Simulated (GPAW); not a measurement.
# BN in line between two Cu chains: relaxation, then transmission at several levels, part 2 of 3

How well does BN in line between two Cu chains conduct once its atoms have relaxed, and how much do cheaper levels lose?

GPAW 26.7.0; GPAW LCAO, PAW setups; relaxation of the junction within the symmetry of its start, lead ends held (the session's first sound run).

So far, transmission at the Fermi level (one spin): step 3 (GPAW, dzp) 0.190.

## Step 4: Single-zeta polarised basis

Level of this step: GPAW LCAO, PAW setups; Landauer transmission from Green's functions with principal layers (ASE), zero bias (GPAW).

The second zeta is dropped, the polarisation orbitals stay.

run.py

```python
import json
import numpy as np
from ase import Atoms
from ase.transport.calculators import TransportCalculator
from gpaw import GPAW, FermiDirac
from gpaw.lcao.tools import get_lcao_hamiltonian
from scipy.linalg import eigh

# The junction with lead layers at both ends, along the third cell vector
device = Atoms(
    ['Cu', 'Cu', 'Cu', 'Cu', 'Cu', 'Cu', 'B', 'N', 'Cu', 'Cu', 'Cu', 'Cu', 'Cu', 'Cu'],
    positions=[
        [4.50000, 4.50000, 1.15000],
        [4.50000, 4.50000, 3.45000],
        [4.50000, 4.50000, 5.75000],
        [4.50000, 4.50000, 8.05000],
        [4.50000, 4.50000, 10.35000],
        [4.50000, 4.50000, 12.65775],
        [4.50000, 4.50000, 14.52978],
        [4.50000, 4.50000, 15.82403],
        [4.50000, 4.50000, 17.59832],
        [4.50000, 4.50000, 19.84980],
        [4.50000, 4.50000, 22.14980],
        [4.50000, 4.50000, 24.44980],
        [4.50000, 4.50000, 26.74980],
        [4.50000, 4.50000, 29.04980]],
    cell=[[9.0, 0.0, 0.0], [0.0, 9.0, 0.0], [0.0, 0.0, 30.1998]],
    pbc=True)

# One principal layer of the lead: the first 3 atoms of the device
lead = Atoms(
    ['Cu', 'Cu', 'Cu'],
    positions=[
        [4.50000, 4.50000, 1.15000],
        [4.50000, 4.50000, 3.45000],
        [4.50000, 4.50000, 5.75000]],
    cell=[[9.0, 0.0, 0.0], [0.0, 9.0, 0.0], [0.0, 0.0, 6.9]],
    pbc=True)

settings = dict(mode='lcao', basis='szp(dzp)', xc='PBE', h=0.18,
                occupations=FermiDirac(0.1), maxiter=250,
                mixer=dict(beta=0.1, nmaxold=8, weight=100.0),
                convergence=dict(density=0.0001))
energies = np.arange(-2, 2 + 1e-9, 0.025)
eta = 0.0001
n1, n2 = 1, 1
# k and -k transmit alike, so half of the mesh across the current serves
mesh = [(i, j) for i in range(n1) for j in range(n2) if (i, j) <= (-i % n1, -j % n2)]
weights = np.array([1 if (i, j) == (-i % n1, -j % n2) else 2 for i, j in mesh]) / (n1 * n2)


def ground_state(atoms, size, txt):
    atoms.calc = GPAW(kpts={'size': size, 'gamma': True}, symmetry={'tolerance': 1e-3}, txt=txt, **settings)
    atoms.get_potential_energy()
    return atoms.calc.get_fermi_level()


def blocks(atoms, fermi, points, nz, cells):
    """H - E_F S and S between cell 0 and the cells above it, at each point across the current."""
    kz = np.arange(nz) / nz
    calc = atoms.calc.fixed_density(kpts=[(*k, z) for k in points for z in kz], symmetry='off', txt=None)
    H, S = get_lcao_hamiltonian(calc)
    H = (H - fermi * S).reshape(len(H), len(points), nz, *S.shape[1:])
    S = S.reshape(H.shape[1:])
    phases = [np.exp(-2j * np.pi * kz * R) / nz for R in cells]
    return [(np.einsum('skzij,z->ksij', H, p), np.einsum('kzij,z->kij', S, p)) for p in phases]


def pair(a, b):
    return np.block([[a, b], [b.T.conj(), a]])


def count_channels(h, s, cells, nk=240):
    """Half the number of times that the lead's bands cross each energy, unfolded to its shortest repeat."""
    b = len(h) // cells
    bands = []
    for k in (np.arange(nk + 1) + 0.5) / nk:
        hk, sk = h[:b, :b].copy(), s[:b, :b].copy()
        for R in range(1, cells):
            phase, block = np.exp(2j * np.pi * k * R), slice(R * b, (R + 1) * b)
            hk += h[:b, block] * phase + (h[:b, block] * phase).T.conj()
            sk += s[:b, block] * phase + (s[:b, block] * phase).T.conj()
        w, u = eigh(sk)
        x = u[:, w > 1e-5] / w[w > 1e-5]**0.5  # drop near-dependent combinations
        bands.append(np.r_[eigh(x.T.conj() @ hk @ x, eigvals_only=True), [1e9] * (w <= 1e-5).sum()])
    below = np.array(bands)[:, :, None] < energies
    return (below[1:] != below[:-1]).sum((0, 1)) / 2


fermi_lead = ground_state(lead, (1, 1, 16), 'lead.txt')
fermi_device = ground_state(device, (1, 1, 3), 'device.txt')
T, channels, eigen, tail, misfit, shifts = [], [], [], 0.0, 0.0, []
for first in range(0, len(mesh), 566):
    points = [(i / n1, j / n2) for i, j in mesh[first:first + 566]]
    (H0k, S0k), (H1k, S1k), (H2k, _) = blocks(lead, fermi_lead, points, 5, range(3))
    [(Hk, Sk)] = blocks(device, fermi_device, points, 2, [0])
    tail = max(tail, abs(H2k).max())
    for H0, S0, H1, S1, H, S in zip(H0k, S0k, H1k, S1k, Hk, Sk):
        n = len(S0)
        # Shift the lead onto the potential of the device's first layer
        shift = ((H[:, 0, 0] - H0[:, 0, 0]) / S0[0, 0]).real.mean()
        shifts.append(shift)
        misfit = max(misfit, abs(H[:, :n, :n] - H0 - shift * S0).max())
        Tk, Ck, Ek = [], [], []
        for s in range(len(H)):
            t = s % len(H0)  # a lead without moments serves both spins
            h1, s1 = pair(H0[t] + shift * S0, H1[t] + shift * S1), pair(S0, S1)
            leads = dict(h1=h1, s1=s1, energies=energies, eta=eta, eta1=eta, eta2=eta)
            calc = TransportCalculator(h=H[s], s=S, eigenchannels=3, **leads)
            Tk.append(calc.get_transmission())
            Ek.append(np.sort(calc.eigenchannels_ne, axis=0)[::-1])
            Ck.append(count_channels(h1, s1, 6))
        T.append(Tk)
        channels.append(Ck)
        eigen.append(Ek)
T, channels = np.array(T), np.array(channels)
mean, open_channels = np.einsum('kse,k->se', T, weights), np.einsum('kse,k->se', channels, weights)

print(f'basis functions: device {len(S)}, principal layer {n}')
print(f'Fermi level: lead {fermi_lead:.4f} eV, device {fermi_device:.4f} eV; lead shifted by {np.mean(shifts):.4f} eV')
print(f'largest coupling past the next layer {tail:.2e} eV, largest misfit of the first layer {misfit:.3f} eV')
print('  E-E_F (eV)   ' + 'T (one spin)  channels')
for e, t, c in zip(energies, mean.T, open_channels.T):
    print(f'{e:10.3f}  ', *[f'{x:11.4e}' for x in t], *[f'{x:9.4f}' for x in c])

kT = 8.617333e-5 * 300
fine = np.linspace(energies[0], energies[-1], 4001)
both = np.exp(np.interp(fine, energies, np.log(np.maximum(mean.sum(0) * 2 / len(mean), 1e-30))))
fermi = lambda mu: 1 / (1 + np.exp(np.clip((fine - mu) / kT, -200, 200)))
slope = fermi(0) * (1 - fermi(0)) / kT
G = np.trapezoid(both * slope, fine) / 2
seebeck = -np.trapezoid(both * slope * fine, fine) / (2 * G * 300) * 1e6
print(f'conductance at 300 K: {G:.5g} G0 a cell; thermopower {seebeck:.4g} uV/K')
bias = [0.1, 0.2, 0.5, 1.0, 1.5, 2.0]
current = [38.74 * np.trapezoid(both * (fermi(V / 2) - fermi(-V / 2)), fine) for V in bias]
for V, I in zip(bias, current):
    print(f'current from the zero-bias T(E) at {V} V: {I:.5g} uA')
zero = abs(energies).argmin()
json.dump(dict(energies=energies.tolist(), T=mean.tolist(), channels=open_channels.tolist(), G=G, seebeck=seebeck,
               bias=bias, current=current, tail=tail, misfit=misfit, shift=np.mean(shifts), n_device=len(S), n_lead=n,
               fermi=[fermi_lead, fermi_device], energy=device.get_potential_energy(),
               moments=device.get_magnetic_moments().tolist(), mesh=mesh, weights=weights.tolist(),
               T_k=T[:, :, zero].tolist(), eigen=np.array(eigen[0]).tolist()), open('result.json', 'w'))
```

Started as:

```
$ OMP_NUM_THREADS=1 OPENBLAS_NUM_THREADS=1 python run.py
```

The program printed:

```text
basis functions: device 126, principal layer 27
Fermi level: lead -3.7196 eV, device -4.0475 eV; lead shifted by -0.0005 eV
largest coupling past the next layer 4.61e-05 eV, largest misfit of the first layer 0.040 eV
  E-E_F (eV)   T (one spin)  [channel counts left out]
    -2.000    1.2115e-01
    -1.975    1.2100e-01
    -1.950    1.2098e-01
    -1.925    1.2109e-01
    -1.900    1.2135e-01
    -1.875    1.2177e-01
    -1.850    1.2235e-01
    -1.825    1.2311e-01
    -1.800    1.2407e-01
    -1.775    1.2523e-01
    -1.750    1.2662e-01
    -1.725    2.7907e-01
    -1.700    4.3162e-01
    -1.675    5.0936e-01
    -1.650    5.6062e-01
    -1.625    6.0251e-01
[...]
1.825    4.9255e-02
     1.850    4.8989e-02
     1.875    4.8726e-02
     1.900    4.8466e-02
     1.925    4.8208e-02
     1.950    4.7951e-02
     1.975    4.7697e-02
     2.000    4.7444e-02
conductance at 300 K: 0.23246 G0 a cell; thermopower 52.36 uV/K
current from the zero-bias T(E) at 0.1 V: 1.9019 uA
current from the zero-bias T(E) at 0.2 V: 4.7103 uA
current from the zero-bias T(E) at 0.5 V: 24.79 uA
current from the zero-bias T(E) at 1.0 V: 58.086 uA
current from the zero-bias T(E) at 1.5 V: 86.696 uA
current from the zero-bias T(E) at 2.0 V: 116.94 uA
```

The job ended after 95 s (1 thread of Arm Neoverse V1, shared host; peak memory 1.4 GiB).

This step gave:

```
conductance                                    : 0.2325 G₀
largest coupling past the next principal layer : 4.61e-5 eV
largest misfit of the first principal layer    : 0.04045 eV
shift that aligns the lead                     : -5.06e-4 eV
basis functions of the junction                : 126
basis functions of a principal layer           : 27
transmission at the Fermi level (one spin)     : 0.2125
```

One spin. Transmission, zone mean against energy, zero at the Fermi level:

| energy (eV) | transmission, zone mean |
| --- | --- |
| -2.000 | 0.121 |
| -1.800 | 0.124 |
| -1.600 | 0.642 |
| -1.400 | 0.863 |
| -1.200 | 1.02 |
| -1.000 | 1.31 |
| -0.825 | 1.59 |
| -0.800 | 1.59 |
| -0.600 | 1.33 |
| -0.400 | 1.55 |
| -0.200 | 1.92 |
| 0.000 | 0.213 |
| 0.200 | 0.139 |
| 0.400 | 0.103 |
| 0.600 | 0.0836 |
| 0.800 | 0.0715 |
| 1.000 | 0.0636 |
| 1.200 | 0.0584 |
| 1.400 | 0.0546 |
| 1.600 | 0.0518 |
| 1.800 | 0.0495 |
| 2.000 | 0.0474 |

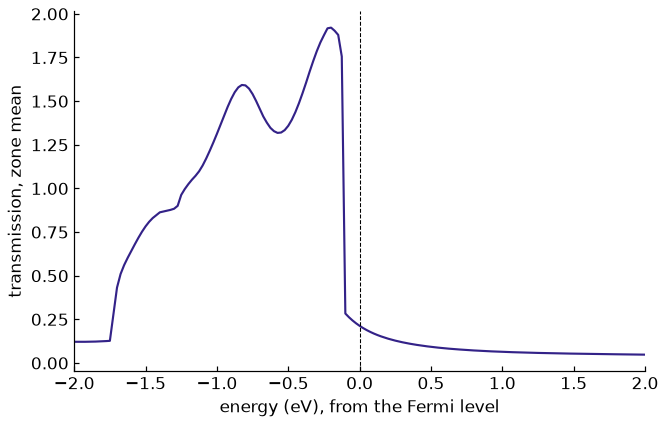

Transmission, zone mean, plotted against energy.

Not self-consistent under bias; the bias window is split evenly. Table of current through one cell, from the zero-bias transmission by bias:

| bias (V) | current through one cell, from the zero-bias transmission (μA) |
| --- | --- |
| 0.100 | 1.90 |
| 0.200 | 4.71 |
| 0.500 | 24.8 |
| 1.000 | 58.1 |
| 1.500 | 86.7 |
| 2.000 | 117 |

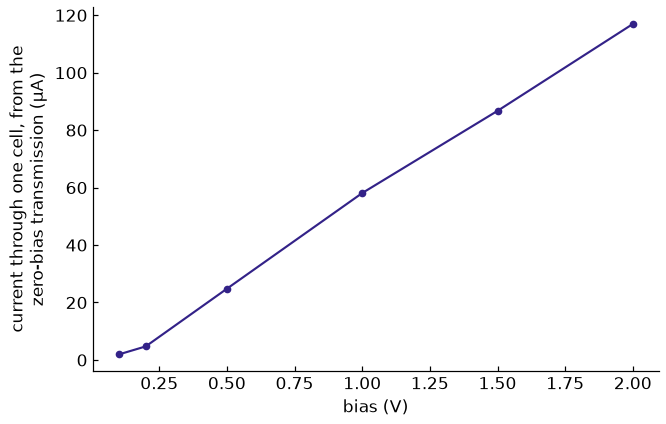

Current through one cell, from the zero-bias transmission, plotted against bias.

Transmission of the three most open eigenchannels against energy, zero at the Fermi level:

| energy (eV) | channel 1 | channel 2 | channel 3 |
| --- | --- | --- | --- |
| -2.000 | 0.121 | 0 | 0 |
| -1.500 | 0.311 | 0.311 | 0.160 |
| -1.000 | 0.641 | 0.336 | 0.336 |
| -0.500 | 0.457 | 0.457 | 0.445 |
| 0.000 | 0.213 | 2.5e-12 | 2.5e-12 |
| 0.500 | 0.0922 | 0 | 0 |
| 1.000 | 0.0636 | 0 | 0 |
| 1.500 | 0.0532 | 0 | 0 |
| 2.000 | 0.0474 | 0 | 0 |

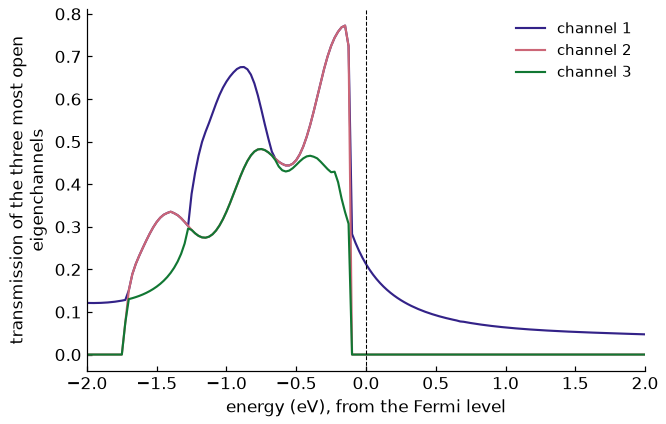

Transmission of the three most open eigenchannels against energy.

The conductance, 0.232 G₀, lies 19 % above that of the dzp run.

## Step 5: GPAW, sz: basis = "sz(dzp)"

The minimal basis is the cheapest rung: no second zeta and no polarisation.

Edit run.py of step 4 so:

```diff
@@ -39,3 +39,3 @@
 
-settings = dict(mode='lcao', basis='szp(dzp)', xc='PBE', h=0.18,
+settings = dict(mode='lcao', basis='sz(dzp)', xc='PBE', h=0.18,
                 occupations=FermiDirac(0.1), maxiter=250,
```

The program printed:

```text
basis functions: device 80, principal layer 18
Fermi level: lead -3.5176 eV, device -3.8368 eV; lead shifted by -0.0378 eV
largest coupling past the next layer 4.64e-05 eV, largest misfit of the first layer 0.058 eV
  E-E_F (eV)   T (one spin)  [channel counts left out]
    -2.000    1.2174e-01
    -1.975    1.2089e-01
    -1.950    1.2013e-01
[...]
1.975    5.0067e-02
     2.000    5.0014e-02
conductance at 300 K: 0.17399 G0 a cell; thermopower 38.28 uV/K
current from the zero-bias T(E) at 0.1 V: 1.3922 uA
current from the zero-bias T(E) at 0.2 V: 3.222 uA
current from the zero-bias T(E) at 0.5 V: 21.587 uA
current from the zero-bias T(E) at 1.0 V: 61.619 uA
current from the zero-bias T(E) at 1.5 V: 95.114 uA
current from the zero-bias T(E) at 2.0 V: 124.88 uA
```

Wall time 69 s (1 thread); peak memory 1.3 GiB.

Numbers from this step:

| Property | Result |
| --- | --- |
| conductance | 0.1740 G₀ |
| largest coupling past the next principal layer | 4.64e-5 eV |
| largest misfit of the first principal layer | 0.05759 eV |
| shift that aligns the lead | -0.03778 eV |
| basis functions of the junction | 80 |
| basis functions of a principal layer | 18 |
| transmission at the Fermi level (one spin) | 0.1650 |

One spin. Table of transmission, zone mean by energy, zero at the Fermi level:

| energy (eV) | transmission, zone mean |
| --- | --- |
| -2.0000 | 0.122 |
| -1.7500 | 0.354 |
| -1.5000 | 0.597 |
| -1.2500 | 1.04 |
| -1.0000 | 1.27 |
| -0.7500 | 1.56 |
| -0.5000 | 1.80 |
| -0.2500 | 2.27 |
| 0.0000 | 0.165 |
| 0.2500 | 0.108 |
| 0.5000 | 0.0830 |
| 0.7500 | 0.0695 |
| 1.0000 | 0.0613 |
| 1.2500 | 0.0560 |
| 1.5000 | 0.0528 |
| 1.7500 | 0.0509 |
| 2.0000 | 0.0500 |

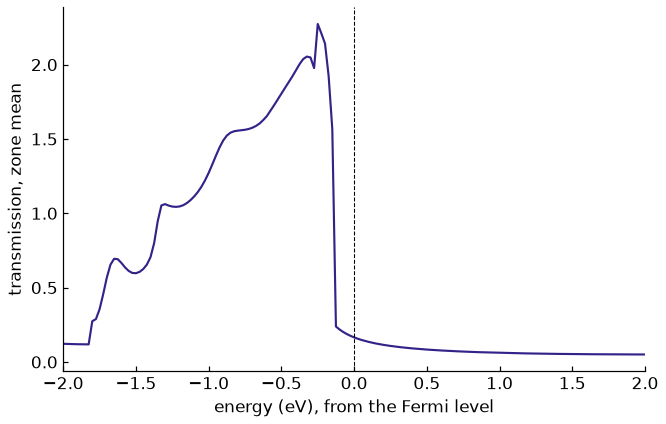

Transmission, zone mean against energy.

The conductance, 0.174 G₀, lies 11 % below that of the dzp run.

## Step 6: LDA in the dzp basis: xc = "LDA"

Back in the dzp basis, the functional changes from PBE to LDA, to set the spread between functionals beside that between bases.

Edit run.py of step 5 so:

```diff
@@ -39,3 +39,3 @@
 
-settings = dict(mode='lcao', basis='sz(dzp)', xc='PBE', h=0.18,
+settings = dict(mode='lcao', basis='dzp', xc='LDA', h=0.18,
                 occupations=FermiDirac(0.1), maxiter=250,
```

The program printed:

```text
basis functions: device 206, principal layer 45
Fermi level: lead -4.0531 eV, device -4.2875 eV; lead shifted by 0.0028 eV
largest coupling past the next layer 3.60e-05 eV, largest misfit of the first layer 0.040 eV
  E-E_F (eV)   T (one spin)  [channel counts left out]
    -2.000    9.2394e-02
    -1.975    9.2165e-02
    -1.950    9.2035e-02
[...]
1.975    4.2998e-02
     2.000    4.2921e-02
conductance at 300 K: 0.18711 G0 a cell; thermopower 27.92 uV/K
current from the zero-bias T(E) at 0.1 V: 1.4732 uA
current from the zero-bias T(E) at 0.2 V: 3.1674 uA
current from the zero-bias T(E) at 0.5 V: 14.91 uA
current from the zero-bias T(E) at 1.0 V: 40.102 uA
current from the zero-bias T(E) at 1.5 V: 64.161 uA
current from the zero-bias T(E) at 2.0 V: 91.837 uA
```

Run time: 69 s. Hardware: 1 thread; peak memory 1.4 GiB.

Numbers from this step:

* conductance: 0.1871 G₀
* largest coupling past the next principal layer: 3.60e-5 eV
* largest misfit of the first principal layer: 0.04016 eV
* shift that aligns the lead: 0.002811 eV
* basis functions of the junction: 206
* basis functions of a principal layer: 45
* transmission at the Fermi level (one spin): 0.1819

One spin. Transmission, zone mean against energy, zero at the Fermi level:

| energy (eV) | transmission, zone mean |
| --- | --- |
| -2.0000 | 0.0924 |
| -1.7500 | 0.0955 |
| -1.5000 | 1.04 |
| -1.2500 | 1.05 |
| -1.0000 | 1.24 |
| -0.8250 | 1.46 |
| -0.7500 | 1.38 |
| -0.5000 | 1.07 |
| -0.2500 | 1.34 |
| 0.0000 | 0.182 |
| 0.2500 | 0.107 |
| 0.5000 | 0.0755 |
| 0.7500 | 0.0597 |
| 1.0000 | 0.0513 |
| 1.2500 | 0.0470 |
| 1.5000 | 0.0448 |
| 1.7500 | 0.0437 |
| 2.0000 | 0.0429 |

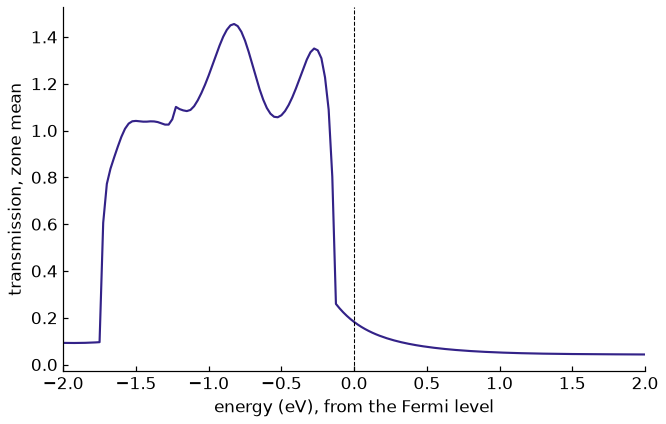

Transmission, zone mean, plotted against energy.

The conductance, 0.187 G₀, lies 4.3 % below that of the dzp run.

## Step 7: Without the relaxation: geometry = "as built"

The dzp basis with PBE on the structure as first built shows what the relaxation was worth.

Edit run.py of step 6 so:

```diff
@@ -17,6 +17,6 @@
         [4.50000, 4.50000, 10.35000],
-        [4.50000, 4.50000, 12.65775],
-        [4.50000, 4.50000, 14.52978],
-        [4.50000, 4.50000, 15.82403],
-        [4.50000, 4.50000, 17.59832],
+        [4.50000, 4.50000, 12.65000],
+        [4.50000, 4.50000, 14.56240],
+        [4.50000, 4.50000, 15.84240],
+        [4.50000, 4.50000, 17.54980],
         [4.50000, 4.50000, 19.84980],
@@ -39,3 +39,3 @@
 
-settings = dict(mode='lcao', basis='dzp', xc='LDA', h=0.18,
+settings = dict(mode='lcao', basis='dzp', xc='PBE', h=0.18,
                 occupations=FermiDirac(0.1), maxiter=250,
```

The program printed:

```text
basis functions: device 206, principal layer 45
Fermi level: lead -3.6823 eV, device -3.9238 eV; lead shifted by 0.0009 eV
largest coupling past the next layer 4.59e-05 eV, largest misfit of the first layer 0.038 eV
  E-E_F (eV)   T (one spin)  [channel counts left out]
    -2.000    9.0440e-02
    -1.975    9.0094e-02
    -1.950    8.9830e-02
[...]
1.975    4.8239e-02
     2.000    4.8164e-02
conductance at 300 K: 0.20175 G0 a cell; thermopower 29.29 uV/K
current from the zero-bias T(E) at 0.1 V: 1.5914 uA
current from the zero-bias T(E) at 0.2 V: 3.4495 uA
current from the zero-bias T(E) at 0.5 V: 16.734 uA
current from the zero-bias T(E) at 1.0 V: 44.217 uA
current from the zero-bias T(E) at 1.5 V: 70.095 uA
current from the zero-bias T(E) at 2.0 V: 98.806 uA
```

The job ended after 90 s (1 thread; peak memory 1.4 GiB).

This step gave:

```yaml
conductance: 0.2017 G₀
largest_coupling_past_the_next_principal_layer: 4.59e-5 eV
largest_misfit_of_the_first_principal_layer: 0.03813 eV
shift_that_aligns_the_lead: 9.28e-4 eV
transmission_at_the_fermi_level_one_spin: 0.1955
```

The conductance, 0.202 G₀, lies 3.2 % above that of the dzp run.

## Step 8: All levels side by side

Times are for 1 thread of Arm Neoverse V1, shared host. The runs compared:

| no. | run | conductance (G₀) | time | memory (GiB) |
| --- | --- | --- | --- | --- |
| 1 | dzp | 0.1954 | 96 s | 1.4 |
| 2 | szp | 0.2325 | 95 s | 1.4 |
| 3 | sz | 0.1740 | 69 s | 1.3 |
| 4 | dzp LDA | 0.1871 | 69 s | 1.4 |
| 5 | asbuilt | 0.2017 | 90 s | 1.4 |

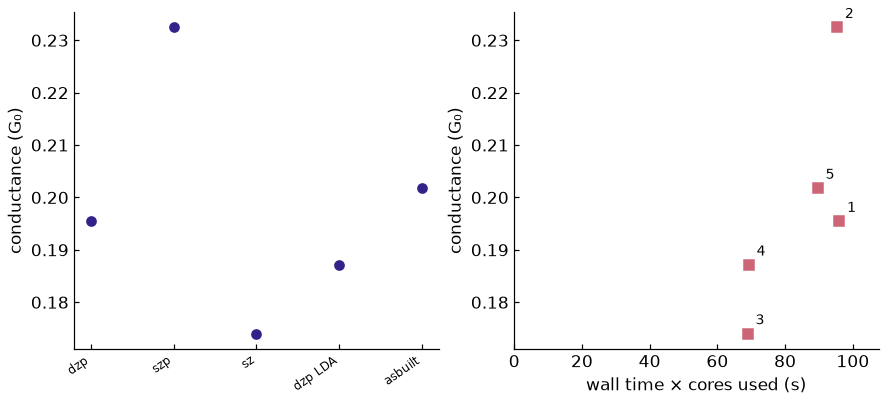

The series as plots; the last panel sets the first result against cost, with the runs numbered as in the table.

[end of part 2 of 3]

[Logs are printed without paths, hosts, clocks, repeated set-up lines and the standing remarks that a program may print on its own settings, such as how far it seeks lower states.]

[Hosts, paths, dates, database ids (printed as entryN), source tags and the programs' standing remarks are cut or masked in the printed files.]
